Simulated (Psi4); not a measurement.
**CBrCl3 (bromotrichloromethane): B3LYP/6-31G(d) (spherical functions)**

Aim: the energy change on altering one bond length of CBrCl3 (bromotrichloromethane) at B3LYP/6-31G* (spherical functions), from 2 runs. 

The results are computed with Psi4 1.11.

1 further run of the same task is left out (it didn't finish). Runs told in other sessions of the task aren't counted.

## (1) The system as given

CBrCl3: 5 atoms, total charge 0, spin state singlet. As SMILES, `ClC(Cl)(Cl)Br`. Geometry: relaxed at PBE0-D4/def2-TZVP.

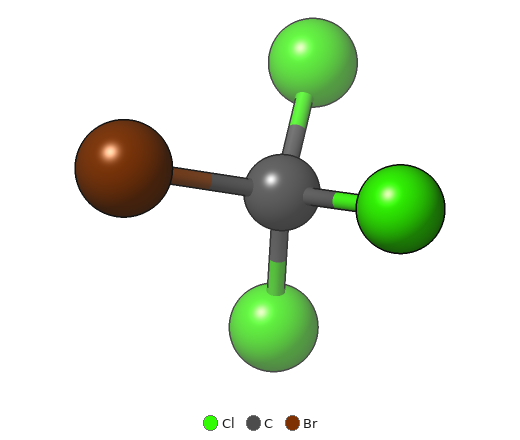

The structure, seen from a chosen angle (chlorine green, carbon dark grey, bromine brown).

## (2) Energy and gradient at B3LYP/6-31G(d) (spherical functions)

cbrcl3.py

```python
import psi4

psi4.set_memory('2200 MB')
psi4.set_num_threads(1)
psi4.set_output_file('cbrcl3.out', False)

geom = psi4.geometry("""
0 1
Cl
C 1 1.759026
Cl 2 1.759022 1 109.68605
Cl 2 1.759031 3 109.68562 1 120.52945
Br 2 1.944654 3 109.25546 4 119.73427
symmetry c1
no_reorient
no_com
""")

options = {'basis': '6-31G*', 'puream': True, 'e_convergence': 1e-09, 'd_convergence': 1e-08, 'scf_type': 'pk', 'dft_radial_points': 99, 'dft_spherical_points': 590}
psi4.set_options(options)

e, wfn = psi4.gradient('b3lyp', molecule=geom, return_wfn=True)
psi4.oeprop(wfn, 'QUADRUPOLE', 'MULLIKEN_CHARGES', 'DIPOLE')
print('gradient / Eh bohr^-1')
print(e.np.round(6))
print(f'energy = {wfn.energy():.10f} Eh')
```

Started as:

```sh
python cbrcl3.py
```

cbrcl3.out (excerpt; [...] marks lines left out):

```text
[...]
  Running in c1 symmetry.
[...]
  Nuclear repulsion =  621.286939498917832
[...]
  Multiplicity = 1
[...]
  Nalpha       = 46
  Nbeta        = 46
[...]
    Number of basis functions: 100
[...]
   @RKS iter   1: -3992.20691780138804   -1.01220e+00   1.46629e-02 ADIIS/DIIS
[...]
   @RKS iter  11: -3992.51799843953449    0.00000e+00   2.86110e-09 DIIS
[...]
    Orbital Energies [Eh]
    ---------------------
    Doubly Occupied:
       1A   -482.848285     2A   -101.565114     3A   -101.565113
       4A   -101.565090     5A    -62.543943     6A    -56.363784
       7A    -56.359318     8A    -56.359318     9A    -10.415898
      10A     -9.498527    11A     -9.498526    12A     -9.498466
      13A     -8.740940    14A     -7.262646    15A     -7.262620
      16A     -7.262619    17A     -7.251059    18A     -7.251058
      19A     -7.251054    20A     -7.251034    21A     -7.251031
      22A     -7.251030    23A     -6.572596    24A     -6.557085
      25A     -6.557085    26A     -2.666206    27A     -2.661853
      28A     -2.661853    29A     -2.649585    30A     -2.649585
      31A     -0.983774    32A     -0.864256    33A     -0.864254
      34A     -0.814910    35A     -0.632196    36A     -0.507148
[...]
  @RKS Final Energy: -3992.51799843953449
   => Energetics <=
    Nuclear Repulsion Energy =            621.2869394989178318
    One-Electron Energy =               -6777.4536757731457328
    Two-Electron Energy =                2309.7518517988783060
    DFT Exchange-Correlation Energy =    -146.1031139641845584
    Empirical Dispersion Energy =           0.0000000000000000
    VV10 Nonlocal Energy =                  0.0000000000000000
    Total Energy =                      -3992.5179984395344945
[...]
  -Total Gradient:
     Atom            X                  Y                   Z
    ------   -----------------  -----------------  -----------------
       1       -0.000141799883    -0.000077932266     0.015843890780
       2       -0.000708603831    -0.000405449934    -0.000289138949
       3       -0.000142950867     0.014898662186    -0.005413454854
       4        0.012756393951    -0.007685344737    -0.005413988761
       5       -0.011767863650    -0.006722013597    -0.004732097617
[...]
 Multipole Moments:
 ------------------------------------------------------------------------------------
     Multipole            Electronic (a.u.)      Nuclear  (a.u.)        Total (a.u.)
 ------------------------------------------------------------------------------------
 L = 1.  Multiply by 2.5417464519 to convert [e a0] to [Debye]
 Dipole X            :          7.8073947           -7.7954762            0.0119184
 Dipole Y            :          4.4596486           -4.4528534            0.0067952
 Dipole Z            :          3.1410363           -3.1362506            0.0047857
 Magnitude           :                                                    0.0145302
 L = 2.  Multiply by 1.3450342976 to convert [e a0^2] to [Debye ang]
 Quadrupole XX       :       -447.8764099          403.2173317          -44.6590782
 Quadrupole XY       :        -86.6079259           86.8806307            0.2727048
[...]
  Mulliken Charges: (a.u.)
   Center  Symbol    Alpha    Beta     Spin     Total
       1    CL     8.45298  8.45298  0.00000  0.09404
       2     C     3.17051  3.17051  0.00000 -0.34103
       3    CL     8.45298  8.45298  0.00000  0.09404
       4    CL     8.45298  8.45298  0.00000  0.09404
       5    BR    17.47055 17.47055  0.00000  0.05891
   Total alpha = 46.00000, Total beta = 46.00000, Total charge = -0.00000
```

Standard output:

```text
gradient / Eh bohr^-1
[[-1.4200e-04 -7.8000e-05  1.5844e-02]
 [-7.0900e-04 -4.0500e-04 -2.8900e-04]
 [-1.4300e-04  1.4899e-02 -5.4130e-03]
 [ 1.2756e-02 -7.6850e-03 -5.4140e-03]
 [-1.1768e-02 -6.7220e-03 -4.7320e-03]]
energy = -3992.5179984395 Eh
```

Wall time 33 s (1 thread of Intel Xeon Platinum 8259CL at 2.50GHz (Skylake/Cascade Lake), shared host); peak memory 0.96 GiB.

## (3) The distorted shape: a single-point energy at B3LYP/6-31G(d) (spherical functions)

cbrcl3.json

```json
{
 "schema_name": "qcschema_input",
 "schema_version": 1,
 "molecule": {
  "schema_name": "qcschema_molecule",
  "schema_version": 2,
  "symbols": ["Cl", "C", "Cl", "Cl", "Br"],
  "geometry": [1.30049818, -1.20415994, 3.3556377, 0.90065103, -0.32876321, 0.17392472, -3.20353932, 0.83773449, -0.51016936, 1.68084336, -2.88835945, -1.79821236, 3.10987315, 2.50686532, -0.5897325],
  "molecular_charge": 0,
  "molecular_multiplicity": 1,
  "fix_symmetry": "c1",
  "fix_com": true,
  "fix_orientation": true
 },
 "driver": "energy",
 "model": {
  "method": "b3lyp",
  "basis": "6-31G*"
 },
 "keywords": {
  "puream": true,
  "e_convergence": 1e-09,
  "d_convergence": 1e-08,
  "scf_type": "pk",
  "dft_radial_points": 99,
  "dft_spherical_points": 590,
  "scf_properties": ["QUADRUPOLE", "MAYER_INDICES", "LOWDIN_CHARGES"]
 }
}
```

Started as:

```sh
psi4 --qcschema cbrcl3.json -n 1 --memory 2200MB
```

stdout (excerpt; [...] marks lines left out):

```text
[...]
  Running in c1 symmetry.
[...]
  Nuclear repulsion =  586.862809229457071
[...]
  Multiplicity = 1
[...]
  Nalpha       = 46
  Nbeta        = 46
[...]
    Number of basis functions: 100
[...]
   @RKS iter   1: -3992.14152690621268   -1.31448e+00   1.47729e-02 ADIIS/DIIS
[...]
   @RKS iter  12: -3992.48369997697046   -6.82121e-12   6.25846e-09 DIIS
[...]
  @RKS Final Energy: -3992.48369997697046
   => Energetics <=
    Nuclear Repulsion Energy =            586.8628092294570706
    One-Electron Energy =               -6708.2802212281912944
    Two-Electron Energy =                2274.9235418046464474
    DFT Exchange-Correlation Energy =    -145.9898297828822251
    Empirical Dispersion Energy =           0.0000000000000000
    VV10 Nonlocal Energy =                  0.0000000000000000
    Total Energy =                      -3992.4836999769704562
[...]
 Multipole Moments:
 ------------------------------------------------------------------------------------
     Multipole            Electronic (a.u.)      Nuclear  (a.u.)        Total (a.u.)
 ------------------------------------------------------------------------------------
 L = 1.  Multiply by 2.5417464519 to convert [e a0] to [Debye]
 Dipole X            :       -109.5825816          110.4721042            0.8895225
 Dipole Y            :        -30.6332620           30.4363636           -0.1968984
 Dipole Z            :          1.9237392           -1.7937375            0.1300017
 Magnitude           :                                                    0.9202824
 L = 2.  Multiply by 1.3450342976 to convert [e a0^2] to [Debye ang]
 Quadrupole XX       :       -640.0002168          594.6092185          -45.3909983
 Quadrupole XY       :       -115.4930491          116.3063038            0.8132547
[...]
```

The result, in JSON:

```text
{
 "driver": "energy",
 "model": {
  "method": "b3lyp",
  "basis": "6-31G*"
 },
 "success": true,
 "return_result": -3992.4836999769705,
 "properties": {
  "calcinfo_nbasis": 100,
  "calcinfo_nmo": 100,
  "calcinfo_nalpha": 46,
  "calcinfo_nbeta": 46,
  "calcinfo_natom": 5,
  "nuclear_repulsion_energy": 586.8628092294571,
  "return_energy": -3992.4836999769705,
  "scf_one_electron_energy": -6708.280221228191,
  "scf_two_electron_energy": 2274.9235418046464,
  "scf_xc_energy": -145.98982978288223,
  "scf_dipole_moment": [0.8895225222731256, -0.19689836895712887, 0.1300017257454189],
  "scf_total_energy": -3992.4836999769705,
  "scf_iterations": 12
 }
}
```

It took 17 s on 1 thread of Intel Xeon Platinum 8259CL at 2.50GHz (Skylake/Cascade Lake), shared host; peak memory 0.96 GiB.

## (4) What came out

Level: B3LYP/6-31G* (spherical functions).

| quantity | value |
| --- | --- |
| first shape: total energy | -3992.51800 Eh |
| first shape: dipole moment | 0.04 D |
| first shape: HOMO energy | -8.32 eV |
| first shape: LUMO energy | -2.17 eV |
| first shape: HOMO–LUMO gap | 6.15 eV |
| first shape: largest force on an atom | 0.815 eV/Å |
| distorted shape: total energy | -3992.48370 Eh |
| distorted shape: dipole moment | 2.34 D |
| distorted shape: HOMO energy | -8.34 eV |
| distorted shape: LUMO energy | -4.24 eV |
| distorted shape: HOMO–LUMO gap | 4.10 eV |
| energy change with the C2–Cl3 bond stretched from 1.759 to 2.287 Å | 0.933 eV |

**Reading.** With the C2–Cl3 bond stretched from 1.759 to 2.287 Å the energy rises by 0.93 eV (21.5 kcal/mol). The first shape isn't relaxed at this level, so the change isn't measured from a minimum. The largest force (first shape) is 0.82 eV/Å: the shape isn't a stationary point for this species at this level. Mulliken charges (first shape) run from -0.34 on C2 to +0.09 on Cl1.
